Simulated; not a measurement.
# YTa2P3: a trial structure relaxed, part 3 of 3

Where does this trial cell of YTa2P3 go when cell and atoms are let free?

DFT PBE, scalar-relativistic, plane waves, PAW. The steps go on from the part before.

## 4. Final relaxation

The end of the coarse run is made exact in the group found at a tolerance of 0.06 Å and reduced to its primitive cell.

File input.yaml:

```yaml
crystal:
  lattice:
    - [3.8285231473, 0.0, 0.0]
    - [0.0, 3.8285231473, 0.0]
    - [0.0, 0.0, 9.2901283796]
  atoms:
    - { symbol: "Y", position: [0.5, 0.5, 0.0] }
    - { symbol: Ta, position: [0.0, 0.0, 0.5] }
    - { symbol: Ta, position: [0.5, 0.5, 0.5] }
    - { symbol: P, position: [0.0, 0.0, 0.2444418663] }
    - { symbol: P, position: [0.0, 0.0, 0.7555581337] }
    - { symbol: P, position: [0.0, 0.0, 0.0] }
basis:
  ecutwfc: 420
kpoints:
  mp_grid: { grid: [10, 10, 4] }
hamiltonian:
  xc: pbe
scf:
  occupations: { method: gaussian, width: 0.1 }
output:
  forces: true
  stress: true
  eigenvalues: true
relax:
  adjacent_minimum: "off"
  f_tol: 0.01
  max_steps: 80
  cell: { stress_tol: 0.05 }
```

On the command line:

```sh
dft run input.yaml --threads 1 --pin off --max-ram 2560MiB --backend cpu --events-out ev --progress --plain --runs-dir out
```

The log of the run:

```text
Warning: RAYON_NUM_THREADS=1 ignored (pool sized by the plan → 1); use --threads N
Engine: dft, x86_64-unknown-linux-gnu
Pseudopotentials: kind: paw
Pseudopotential: Y, paw, valence charge 11, recommended cutoff 420 eV (normal), Y.paw
Pseudopotential: Ta, paw, valence charge 13, recommended cutoff 420 eV (normal), Ta.paw
Pseudopotential: P, paw, valence charge 5, recommended cutoff 420 eV (normal), P.paw
Functional definition: PBE
  parameter kappa = 0.804
  parameter beta = 0.06672455060314922
  exchange = pbe_x(kappa = kappa, mu = beta*pi^2/3)
  correlation = pbe_c(beta = beta)
Crystal: 6 atoms, lattice volume = 136.171 Å³
Basis set: ecut = 420 eV, 2655 PW (Γ), exchange–correlation on 54×54×128 points (8 copies of the dense FFT grid, shifted against one another)
Bands: 32, of which v1, the nominal top of the filled ones, is band 26 counted from 1 (25 counted from 0)
Symmetry: 16 space group operations
Space group: P4/mmm (ITA 123), of the structure as read, at distance tolerance 5.1e-5 Å
k-points: 63 of 400
Non-local potential: Y, projectors of the file, l = 0: 3, l = 1: 2, l = 2: 2, l = 3: 1
Non-local potential: Ta, projectors of the file, l = 0: 3, l = 1: 2, l = 2: 2, l = 3: 1
Non-local potential: P, projectors of the file, l = 0: 2, l = 1: 2, l = 2: 2
PAW form: soft (Blöchl's): semilocal exchange-correlation on the pseudo side does not see the compensation charge
PAW one-centre angular grid: Y, 590 points (default); XC on 64 Gauss nodes
PAW one-centre angular grid: Ta, 590 points (default); XC on 64 Gauss nodes
PAW one-centre angular grid: P, 110 points (default); XC on 64 Gauss nodes
Initial density: superposition of atomic densities (neutral atoms: chi_scale 0, normalization atom), corrected by the library's trained network
Initial wavefunctions: pseudopotential atomic-orbital guess
Functional: x = pbe(κ = 0.804, μ = 0.2195149727645171), c = pbe(β = 0.06672455060314922)
SCF iter   1: F=—  HF=-25978.298028 eV  |F-HF|=—  |Δ(HF+E_count)|=         —  Δρ=7.18e-3  dr2=2.34e-1  ethr=1.77e-3  ⟨swp⟩=7.4  Hψ=10114  notcnv=0
preconditioner: auto → Kerker (q_TF=auto, 2.324 Å⁻¹)  [metal: Δε(μ)=0.012 eV  Ē_g=5.580 eV  σ=0.100 eV  W_gap=0.07  n_scr=30 (ndim 8)  ℏωp=16.8 eV  f_vac=0.000  D(μ)=4.57/eV (n_scr^D=38)]
SCF iter   2: F=—  HF=-25978.274974 eV  |F-HF|=—  |Δ(HF+E_count)|=   2.31e-2  Δρ=3.88e-3  dr2=8.52e-2  ethr=4.51e-4  ⟨swp⟩=1.3  Hψ=2588  notcnv=0
SCF iter   3: F=—  HF=-25978.263904 eV  |F-HF|=—  |Δ(HF+E_count)|=   1.11e-2  Δρ=7.87e-4  dr2=1.95e-3  ethr=1.64e-4  ⟨swp⟩=2.0  Hψ=2318  notcnv=0
SCF iter   4: F=—  HF=-25978.263611 eV  |F-HF|=—  |Δ(HF+E_count)|=   2.93e-4  Δρ=2.99e-4  dr2=4.10e-4  ethr=3.75e-6  ⟨swp⟩=2.1  Hψ=2731  notcnv=0
SCF iter   5: F=—  HF=-25978.263583 eV  |F-HF|=—  |Δ(HF+E_count)|=   2.73e-5  Δρ=8.57e-5  dr2=1.80e-5  ethr=7.89e-7  ⟨swp⟩=2.1  Hψ=2776  notcnv=0
SCF iter   6: F=—  HF=-25978.263598 eV  |F-HF|=—  |Δ(HF+E_count)|=   1.43e-5  Δρ=2.16e-5  dr2=1.34e-6  ethr=3.46e-8  ⟨swp⟩=2.0  Hψ=3011  notcnv=0  defer=5
SCF iter   7: F=—  HF=-25978.263598 eV  |F-HF|=—  |Δ(HF+E_count)|=   4.01e-7  Δρ=5.06e-6  dr2=1.18e-7  ethr=2.58e-9  ⟨swp⟩=2.1  Hψ=2800  notcnv=0  defer=5
SCF iter   8: F=-25978.263598 eV  HF=-25978.263598 eV  |F-HF|=4.80e-10  |Δ(HF+E_count)|=   1.53e-8  Δρ=1.48e-6  dr2=5.36e-9  ethr=1.92e-10  ⟨swp⟩=10.4  Hψ=8643  notcnv=0
SCF 1 converged in 8 iterations: F = -25978.263598 eV  dr2 = 5.36e-9
relax step   1: F+E_penalty+E_count = -25978.26359797 eV  Δ(F+E_penalty+E_count) = +0.000e0 eV  max|allowed force component| = 1.774e-1 eV/Å  Δτ_max = 0.0000 Å  P = +0.684 GPa  Ω = 136.171 Å³  (8 SCF iters, dr2 threshold 1.00e-7 eV, accepted)
Crystal: 6 atoms, lattice volume = 137.843 Å³
Basis set: ecut = 420 eV, 2695 PW (Γ), exchange–correlation on 54×54×128 points (8 copies of the dense FFT grid, shifted against one another)
Initial density: handed on by an earlier stage of this run
Initial wavefunctions: those handed on with the density
iter 1 solved again at ethr=2.72e-5 eV; its pass at ethr=3.10e-3 eV (dr2=1.41e-2 eV) is discarded
SCF iter   1: F=—  HF=-25978.268020 eV  |F-HF|=—  |Δ(HF+E_count)|=         —  Δρ=1.43e-3  dr2=1.45e-2  ethr=2.72e-5  ⟨swp⟩=2.8  Hψ=10607  notcnv=0
preconditioner: auto → Kerker (q_TF=auto, 2.319 Å⁻¹)  [metal: Δε(μ)=0.012 eV  Ē_g=5.518 eV  σ=0.100 eV  W_gap=0.07  n_scr=30 (ndim 8)  ℏωp=16.7 eV  f_vac=0.000  D(μ)=4.79/eV (n_scr^D=38)]
SCF iter   2: F=—  HF=-25978.266855 eV  |F-HF|=—  |Δ(HF+E_count)|=   1.16e-3  Δρ=7.53e-4  dr2=3.89e-3  ethr=2.72e-5  ⟨swp⟩=1.1  Hψ=2023  notcnv=0
SCF iter   3: F=—  HF=-25978.266326 eV  |F-HF|=—  |Δ(HF+E_count)|=   5.29e-4  Δρ=1.53e-4  dr2=1.06e-4  ethr=7.47e-6  ⟨swp⟩=1.6  Hψ=2103  notcnv=0
SCF iter   4: F=—  HF=-25978.266311 eV  |F-HF|=—  |Δ(HF+E_count)|=   1.59e-5  Δρ=6.18e-5  dr2=1.54e-5  ethr=2.04e-7  ⟨swp⟩=2.1  Hψ=2778  notcnv=0
iter 5 did not close the SCF: its close was put off for the readings that it lacked (scf_convergence_deferred on its scf_iter line)
SCF iter   5: F=-25978.266310 eV  HF=-25978.266310 eV  |F-HF|=4.48e-8  |Δ(HF+E_count)|=   7.94e-7  Δρ=1.71e-5  dr2=6.00e-7  ethr=2.96e-8  ⟨swp⟩=2.2  Hψ=2721  notcnv=0
SCF iter   6: F=-25978.266310 eV  HF=-25978.266310 eV  |F-HF|=1.36e-8  |Δ(HF+E_count)|=   1.88e-7  Δρ=4.68e-6  dr2=6.80e-8  ethr=1.15e-9  ⟨swp⟩=5.4  Hψ=9103  notcnv=0
SCF 2 converged in 6 iterations: F = -25978.266310 eV  dr2 = 6.80e-8
relax step   2: F+E_penalty+E_count = -25978.26630993 eV  Δ(F+E_penalty+E_count) = -2.712e-3 eV  max|allowed force component| = 1.343e-1 eV/Å  Δτ_max = 0.0062 Å  P = -0.298 GPa  Ω = 137.843 Å³  energy of the carried Pulay correction = -2.499e-4 eV  (6 SCF iters, dr2 threshold 6.00e-7 eV, accepted)
Crystal: 6 atoms, lattice volume = 137.505 Å³
Basis set: ecut = 420 eV, 2671 PW (Γ), exchange–correlation on 54×54×128 points (8 copies of the dense FFT grid, shifted against one another)
iter 1 solved again at ethr=3.86e-6 eV; its pass at ethr=3.10e-3 eV (dr2=2.01e-3 eV) is discarded
SCF iter   1: F=—  HF=-25978.269765 eV  |F-HF|=—  |Δ(HF+E_count)|=         —  Δρ=7.62e-4  dr2=2.27e-3  ethr=3.86e-6  ⟨swp⟩=3.0  Hψ=10995  notcnv=0
preconditioner: auto → Kerker (q_TF=auto, 2.320 Å⁻¹)  [metal: Δε(μ)=0.004 eV  Ē_g=5.512 eV  σ=0.100 eV  W_gap=0.02  n_scr=30 (ndim 8)  ℏωp=16.8 eV  f_vac=0.000  D(μ)=4.88/eV (n_scr^D=38)]
SCF iter   2: F=—  HF=-25978.269483 eV  |F-HF|=—  |Δ(HF+E_count)|=   2.82e-4  Δρ=3.78e-4  dr2=6.50e-4  ethr=3.86e-6  ⟨swp⟩=1.4  Hψ=2068  notcnv=0
SCF iter   3: F=—  HF=-25978.269355 eV  |F-HF|=—  |Δ(HF+E_count)|=   1.28e-4  Δρ=8.49e-5  dr2=4.11e-5  ethr=1.25e-6  ⟨swp⟩=2.0  Hψ=2299  notcnv=0
SCF iter   4: F=—  HF=-25978.269352 eV  |F-HF|=—  |Δ(HF+E_count)|=   2.84e-6  Δρ=2.87e-5  dr2=3.13e-6  ethr=7.90e-8  ⟨swp⟩=2.0  Hψ=2750  notcnv=0
iter 5 did not close the SCF: its close was put off for the readings that it lacked (scf_convergence_deferred on its scf_iter line)
SCF iter   5: F=-25978.269352 eV  HF=-25978.269352 eV  |F-HF|=6.27e-9  |Δ(HF+E_count)|=   4.20e-7  Δρ=8.38e-6  dr2=1.45e-7  ethr=6.02e-9  ⟨swp⟩=2.0  Hψ=2778  notcnv=0
SCF iter   6: F=-25978.269352 eV  HF=-25978.269352 eV  |F-HF|=3.49e-10  |Δ(HF+E_count)|=   8.00e-9  Δρ=2.28e-6  dr2=1.46e-8  ethr=2.79e-10  ⟨swp⟩=4.8  Hψ=8497  notcnv=0
SCF 3 converged in 6 iterations: F = -25978.269352 eV  dr2 = 1.46e-8
relax step   3: F+E_penalty+E_count = -25978.26935203 eV  Δ(F+E_penalty+E_count) = -3.042e-3 eV  max|allowed force component| = 2.444e-2 eV/Å  Δτ_max = 0.0076 Å  P = -0.016 GPa  Ω = 137.505 Å³  energy of the carried Pulay correction = -1.996e-4 eV  (6 SCF iters, dr2 threshold 6.00e-7 eV, accepted)
Crystal: 6 atoms, lattice volume = 137.510 Å³
iter 1 solved again at ethr=1.27e-7 eV; its pass at ethr=3.10e-3 eV (dr2=6.58e-5 eV) is discarded
SCF iter   1: F=—  HF=-25978.269402 eV  |F-HF|=—  |Δ(HF+E_count)|=         —  Δρ=1.26e-4  dr2=6.87e-5  ethr=1.27e-7  ⟨swp⟩=2.2  Hψ=10569  notcnv=0
preconditioner: auto → Kerker (q_TF=auto, 2.320 Å⁻¹)  [metal: Δε(μ)=0.004 eV  Ē_g=5.509 eV  σ=0.100 eV  W_gap=0.02  n_scr=30 (ndim 8)  ℏωp=16.8 eV  f_vac=0.000  D(μ)=4.88/eV (n_scr^D=38)]
SCF iter   2: F=—  HF=-25978.269404 eV  |F-HF|=—  |Δ(HF+E_count)|=   2.36e-6  Δρ=6.27e-5  dr2=1.83e-5  ethr=1.27e-7  ⟨swp⟩=1.1  Hψ=2022  notcnv=0
SCF iter   3: F=—  HF=-25978.269400 eV  |F-HF|=—  |Δ(HF+E_count)|=   4.05e-6  Δρ=1.32e-5  dr2=5.77e-7  ethr=3.52e-8  ⟨swp⟩=2.0  Hψ=2273  notcnv=0
SCF iter   4: F=—  HF=-25978.269400 eV  |F-HF|=—  |Δ(HF+E_count)|=   1.17e-7  Δρ=3.80e-6  dr2=4.36e-8  ethr=1.11e-9  ⟨swp⟩=2.0  Hψ=2678  notcnv=0
iter 5 did not close the SCF: its close was put off for the readings that it lacked (scf_convergence_deferred on its scf_iter line)
SCF iter   5: F=-25978.269400 eV  HF=-25978.269400 eV  |F-HF|=1.87e-9  |Δ(HF+E_count)|=   2.84e-9  Δρ=1.27e-6  dr2=4.29e-9  ethr=8.39e-11  ⟨swp⟩=2.0  Hψ=2781  notcnv=0
SCF iter   6: F=-25978.269400 eV  HF=-25978.269400 eV  |F-HF|=9.82e-11  |Δ(HF+E_count)|=  1.20e-10  Δρ=3.15e-7  dr2=2.86e-10  ethr=8.26e-12  ⟨swp⟩=4.0  Hψ=8578  notcnv=0
SCF 4 converged in 6 iterations: F = -25978.269400 eV  dr2 = 2.86e-10
relax step   4: F+E_penalty+E_count = -25978.26939988 eV  Δ(F+E_penalty+E_count) = -4.785e-5 eV  max|allowed force component| = 6.516e-4 eV/Å  Δτ_max = 0.0016 Å  P = +0.002 GPa  Ω = 137.510 Å³  energy of the carried Pulay correction = -2.004e-4 eV  (6 SCF iters, dr2 threshold 3.73e-8 eV, accepted)
Initial wavefunctions: pseudopotential atomic-orbital guess (no wavefunctions were taken with the density)
iter 1 solved again at ethr=3.37e-7 eV; its pass at ethr=3.10e-3 eV (dr2=1.75e-4 eV) is discarded
SCF iter   1: F=—  HF=-25978.269456 eV  |F-HF|=—  |Δ(HF+E_count)|=         —  Δρ=1.10e-4  dr2=3.66e-7  ethr=3.37e-7  ⟨swp⟩=4.1  Hψ=15635  notcnv=0
preconditioner: auto → Kerker (q_TF=auto, 2.320 Å⁻¹)  [metal: Δε(μ)=0.009 eV  Ē_g=5.510 eV  σ=0.100 eV  W_gap=0.05  n_scr=30 (ndim 8)  ℏωp=16.8 eV  f_vac=0.000  D(μ)=4.88/eV (n_scr^D=38)]
SCF iter   2: F=—  HF=-25978.269580 eV  |F-HF|=—  |Δ(HF+E_count)|=   1.24e-4  Δρ=5.58e-5  dr2=9.39e-8  ethr=7.04e-10  ⟨swp⟩=3.0  Hψ=3940  notcnv=0
SCF iter   3: F=—  HF=-25978.269620 eV  |F-HF|=—  |Δ(HF+E_count)|=   3.98e-5  Δρ=9.50e-7  dr2=5.85e-10  ethr=1.81e-10  ⟨swp⟩=1.7  Hψ=2160  notcnv=0
SCF iter   4: F=—  HF=-25978.269620 eV  |F-HF|=—  |Δ(HF+E_count)|=   6.33e-9  Δρ=2.57e-7  dr2=7.33e-11  ethr=1.13e-12  ⟨swp⟩=2.2  Hψ=3041  notcnv=0
iter 5 did not close the SCF: its close was put off for the readings that it lacked (scf_convergence_deferred on its scf_iter line)
SCF iter   5: F=-25978.269620 eV  HF=-25978.269620 eV  |F-HF|=3.64e-12  |Δ(HF+E_count)|=  1.46e-11  Δρ=4.88e-8  dr2=3.56e-12  ethr=1.00e-12  ⟨swp⟩=1.1  Hψ=2025  notcnv=0
iter 6 did not close the SCF: its close was put off for the readings that it lacked (scf_convergence_deferred on its scf_iter line)
SCF iter   6: F=-25978.269620 eV  HF=-25978.269620 eV  |F-HF|=7.28e-12  |Δ(HF+E_count)|=  7.28e-12  Δρ=9.51e-9  dr2=2.37e-13  ethr=1.00e-12  ⟨swp⟩=1.1  Hψ=2024  notcnv=0
iter 7 did not close the SCF: its close was put off for the readings that it lacked (scf_convergence_deferred on its scf_iter line)
SCF iter   7: F=-25978.269620 eV  HF=-25978.269620 eV  |F-HF|=0.00e0  |Δ(HF+E_count)|=  3.64e-12  Δρ=3.32e-9  dr2=2.76e-14  ethr=1.00e-12  ⟨swp⟩=1.1  Hψ=2022  notcnv=0
iter 8 did not close the SCF: its close was put off for the readings that it lacked (scf_convergence_deferred on its scf_iter line)
SCF iter   8: F=-25978.269620 eV  HF=-25978.269620 eV  |F-HF|=3.64e-12  |Δ(HF+E_count)|=    0.00e0  Δρ=1.27e-9  dr2=4.77e-15  ethr=1.00e-12  ⟨swp⟩=1.1  Hψ=2023  notcnv=0
SCF iter   9: F=-25978.269620 eV  HF=-25978.269620 eV  |F-HF|=7.28e-12  |Δ(HF+E_count)|=  1.09e-11  Δρ=6.94e-10  dr2=1.52e-15  ethr=1.00e-12  ⟨swp⟩=4.0  Hψ=6274  notcnv=0
SCF 5 converged in 9 iterations: F = -25978.269620 eV  dr2 = 1.52e-15
relax step   5: F+E_penalty+E_count = -25978.26961999 eV  Δ(F+E_penalty+E_count) = -2.201e-4 eV  max|allowed force component| = 6.666e-4 eV/Å  Δτ_max = 0.0000 Å  P = +0.005 GPa  Ω = 137.510 Å³  stress off target by 7.53e-3 GPa  SCF on the basis re-selected at this cell (its energy is not comparable with the rows above)  (9 SCF iters)
basis re-selected at this cell: Δ(F+E_penalty+E_count) = -2.201e-4 eV, ΔP = +0.002 GPa vs the last step (what re-selecting the basis moved, of the pressure what is left beyond the Pulay correction that the steps carried, after the strain that the cell walked since its last selection, with what the two solves' SCF thresholds leave and, on support functions, any second-order correction that the steps lacked; it is no measure of the basis error at this ecutwfc). This SCF's stress stands 7.53e-3 GPa from its target on what of the cell is left free (relax.cell.stress_tol is 5.00e-2 GPa) and its largest allowed force component is 6.67e-4 eV/Å (relax.f_tol is 1.00e-2 eV/Å): within both
SCF converged after 9 iterations
Free energy (F): -25978.269620 eV
Harris-Foulkes:  -25978.269620 eV  (|F-HF|=7.28e-12)
Internal energy: -25978.245232 eV  (E = F + TS)
E sigma→0 (E₀):  -25978.257426 eV
Entropy (-TS):   -0.024388 eV (-4.065 meV/atom)
Fermi energy:    10.029547 eV
--- Per-component energies (eV) ---
  E_band       = -509.812517
  E_kinetic    = 1243.708122
  E_local      = -3341.725544  (includes V_loc(G=0)·N_el)
  E_nonlocal   = 182.799442
  E_hartree    = 1245.995932
  E_xc         = -791.456572
  E_vxc        = -785.182980  (∫ρ·V_xc dr)
  E_paw        = -21326.643057  (= ΣΔE_a)
  E_vpaw       = -301.403737  (= ΣTr[D̂ρ^β])
  E_aug_tail   = 0.000317  (compensation charges beyond the density's cutoff)
  E_ewald      = -3190.923870
  E_smearing   = -0.024388  (= −TS)
  E_closure    = 0.000000  (closes the sum)
  Σ components = -25978.269620   (vs F -25978.269620, Δ=0.00e0)
--- Forces (eV/Å), atoms counted from 1 ---
  atom   1  Y      0.00000000     0.00000000     0.00000000
  atom   2  Ta    -0.00000000    -0.00000000     0.00000000
  atom   3  Ta     0.00000000     0.00000000     0.00000000
  atom   4  P      0.00000000     0.00000000     0.00066655
  atom   5  P      0.00000000     0.00000000    -0.00066655
  atom   6  P     -0.00000000    -0.00000000     0.00000000
  max |Σ_I F_I| component: 1.19e-28 eV/Å
--- Stress (GPa, compression-positive) ---
        0.003441       0.000000       0.000000
        0.000000       0.003441       0.000000
        0.000000       0.000000       0.007529
  P = ⅓ Tr σ = 0.0048 GPa (0.048 kbar)
--- Band table (eV; the first three rows and the last of 63) ---
  k-point 0: bands = ["-58.4919", "-57.3136", "-33.0036", "-25.2774", "-25.0670", "-25.0670", "-24.0132", "-23.6554", "-23.6554", "-13.1084", "-12.9369", "-12.9369", "-2.8182", "-0.6282", "0.5793", "4.7045", "5.4952", "6.1993", "7.2951", "7.6744", "7.8952", "7.8952", "7.9432", "7.9432", "9.0954", "10.0197", "10.6001", "10.6001", "10.8584", "10.8584", "11.7492", "12.5302"]
  k-point 1: bands = ["-58.4919", "-57.3136", "-33.0036", "-25.2774", "-25.0670", "-25.0670", "-24.0132", "-23.6554", "-23.6554", "-13.1084", "-12.9369", "-12.9369", "-2.7819", "-0.8972", "1.0349", "4.1063", "5.5353", "6.1995", "7.2951", "7.6435", "7.6435", "8.3392", "8.3713", "8.3713", "9.0930", "9.8252", "9.8252", "10.1004", "11.6171", "11.6171", "11.7490", "11.8260"]
  k-point 2: bands = ["-58.4919", "-57.3136", "-33.0036", "-25.2774", "-25.0670", "-25.0670", "-24.0133", "-23.6554", "-23.6554", "-13.1084", "-12.9369", "-12.9369", "-2.7417", "-1.0964", "1.5094", "3.5237", "5.5494", "6.1998", "7.2951", "7.5518", "7.5518", "8.8668", "8.8668", "9.0568", "9.0906", "9.1754", "9.1754", "10.1973", "11.4375", "11.7489", "12.0546", "12.0546"]
  k-point 62: bands = ["-58.4833", "-57.3200", "-32.9823", "-25.2563", "-25.2098", "-25.2098", "-24.0234", "-23.5704", "-23.5704", "-13.1079", "-13.1079", "-13.0697", "-2.1287", "-0.2803", "2.3768", "4.7339", "5.6888", "5.6888", "6.9012", "6.9012", "7.2519", "7.2971", "7.2971", "7.5703", "9.8994", "10.1076", "10.8380", "10.8380", "11.0165", "11.1137", "11.1137", "12.0995"]
--- Relaxed structure (4 steps of the walk, 4 accepted, 1 SCFs on fresh bases) ---
  F+E_penalty+E_count = -25978.26961999 eV   max|allowed force component| = 6.666e-4 eV/Å   (the final SCF, on the basis selected at the relaxed cell)
  cell:  # Å, volume = 137.5099 Å³
    - [3.8371921511937903, -2.776847634603344e-34, 0.0]
    - [-2.776847634603344e-34, 3.8371921511937903, 0.0]
    - [0.0, 0.0, 9.33913790203436]
  atoms:
    - { symbol: Y, position: [0.49999999999999994, 0.49999999999999994, 0.0] }
    - { symbol: Ta, position: [-5.28941114731074e-34, 3.3597923676312255e-35, 0.49999999999999994] }
    - { symbol: Ta, position: [0.49999999999999994, 0.49999999999999994, 0.49999999999999994] }
    - { symbol: P, position: [-1.5099210661062808e-34, -1.6817383996867395e-35, 0.2461021109393682] }
    - { symbol: P, position: [-1.5059910055812097e-34, -1.1732868192556466e-34, 0.7538978890606317] }
    - { symbol: P, position: [-5.279831624780878e-34, 3.3499672163185473e-35, 0.0] }
```

Wall time 3.3 min (1 thread of Intel Xeon at 2.50GHz (Skylake/Cascade Lake), shared host); peak memory 0.56 GiB.

Relaxation path:

| step | E - E(step 1) (eV/cell) | largest force component (eV/Å) | pressure (GPa) | volume (Å³) |
| --- | --- | --- | --- | --- |
| 1 | 0.0000 | 0.1774 | 0.68 | 136.17 |
| 2 | -0.0027 | 0.1343 | -0.30 | 137.84 |
| 3 | -0.0058 | 0.0244 | -0.02 | 137.50 |
| 4 | -0.0058 | 0.0007 | 0.00 | 137.51 |
| 5 | -0.0060 | 0.0007 | 0.00 | 137.51 |

Step 1 is the start. Step 5 repeats the geometry before it on a plane-wave basis chosen anew for that cell, so its energy need not be comparable with the rows above.

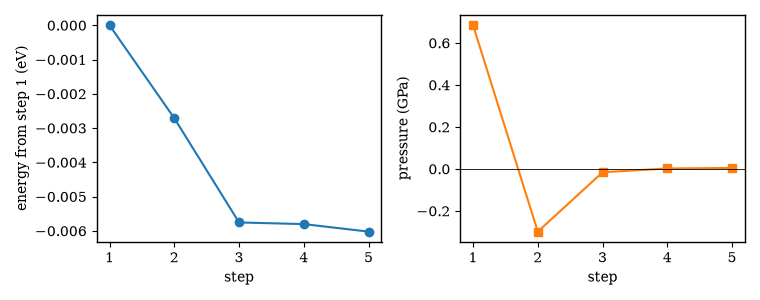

Energy and pressure along the relaxation.

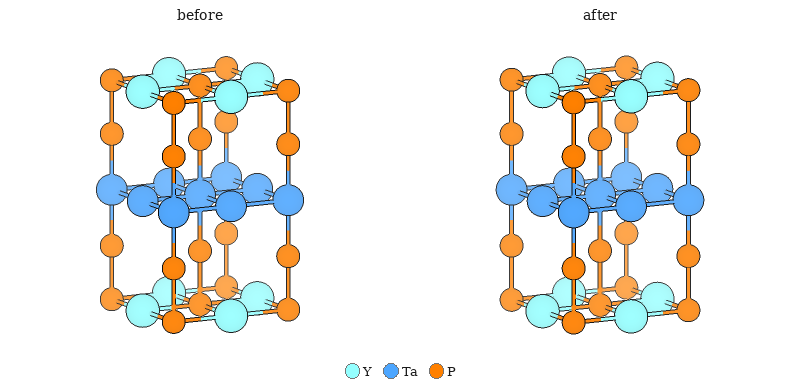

Before and after, at one scale. The change is too small to see at this scale.

|  | before | after | change |
| --- | --- | --- | --- |
| a (Å) | 3.829 | 3.837 | +0.2 % |
| b (Å) | 3.829 | 3.837 | +0.2 % |
| c (Å) | 9.290 | 9.339 | +0.5 % |
| volume (Å³/atom) | 22.70 | 22.92 | +1.0 % |
| shortest distance (Å) | 2.271 | 2.298 | +1.2 % |
| space group (0.01 Å) | P4/mmm | P4/mmm | same |

The run keeps the 16 symmetry operations of the start, so it could not have lowered the symmetry.

## 5. Changing settings: mixing.algorithm broyden, mixing.beta 0.2

File input.yaml:

```yaml
crystal:
  lattice:
    - [3.8371921512, 0.0, 0.0]
    - [0.0, 3.8371921512, 0.0]
    - [0.0, 0.0, 9.339137902]
  atoms:
    - { symbol: "Y", position: [0.5, 0.5, 0.0] }
    - { symbol: Ta, position: [0.0, 0.0, 0.5] }
    - { symbol: Ta, position: [0.5, 0.5, 0.5] }
    - { symbol: P, position: [0.0, 0.0, 0.2461021109] }
    - { symbol: P, position: [0.0, 0.0, 0.7538978891] }
    - { symbol: P, position: [0.0, 0.0, 0.0] }
basis:
  ecutwfc: 420
kpoints:
  mp_grid: { grid: [10, 10, 4] }
hamiltonian:
  xc: pbe
scf:
  occupations: { method: gaussian, width: 0.1 }
  mixing: { algorithm: broyden, beta: 0.2 }
output:
  forces: true
  eigenvalues: true
  stress: true
```

On the command line:

```sh
dft run input.yaml --threads 1 --pin off --max-ram 2560MiB --backend cpu --events-out ev --progress --plain --runs-dir out
```

The log of the run (excerpt; [...] marks lines left out):

```text
Warning: RAYON_NUM_THREADS=1 ignored (pool sized by the plan → 1); use --threads N
[...]
[... 5 set-up lines as earlier in the session ...]
[...]
Crystal: 6 atoms, lattice volume = 137.510 Å³
[...]
  atom   3  Ta     0.00000000    -0.00000000     0.00000000
  atom   4  P      0.00000000     0.00000000     0.00065827
  atom   5  P     -0.00000000     0.00000000    -0.00065827
  atom   6  P     -0.00000000     0.00000000     0.00000000
[...]
--- Stress (GPa, compression-positive) ---
        0.003454       0.000000      -0.000000
        0.000000       0.003454      -0.000000
       -0.000000      -0.000000       0.007635
  P = ⅓ Tr σ = 0.0048 GPa (0.048 kbar)
--- Band table (eV; the first three rows and the last of 63) ---
[...]
```

Run time: 38 s. Hardware: 1 thread of Intel Xeon at 2.50GHz (Skylake/Cascade Lake), shared host; peak memory 0.53 GiB.

```csv
run,ending,energy change,pressure (GPa),gap (eV),force (eV/Å),cycles,time
step 4,converged,0,0.0,0.00,0.00,-,3.3 min
variant,converged,0.0 meV/atom,0.0,0.00,0.00,12,38 s
```

Same state: the changed mixing leaves the energy within 0.5 meV/atom.

## 6. Summary of results

The summary covers parts 1 to 3. Changes of volume or cell count from the first structure of part 1.

| quantity | value |
| --- | --- |
| symmetry at the end (tolerance 0.05 Å) | space group P4/mmm (No. 123) |
| conventional cell | a = 3.837 Å, b = 3.837 Å, c = 9.339 Å, α = 90.00°, β = 90.00°, γ = 90.00° |
| volume | 22.92 Å³/atom |
| energy over the elements, black P | +0.32 eV/atom |
| gap on the mesh | none (metal) |

**Reading.** The symmetry goes from space group Cmmm (No. 65) to space group P4/mmm (No. 123), and the volume per atom grows by 9.7 % from the first guess. With a positive formation energy it can't be a ground state. No finished test with a distortion of lower symmetry is shown, so the end may be a saddle point. The runs treat Ta without spin-orbit coupling.
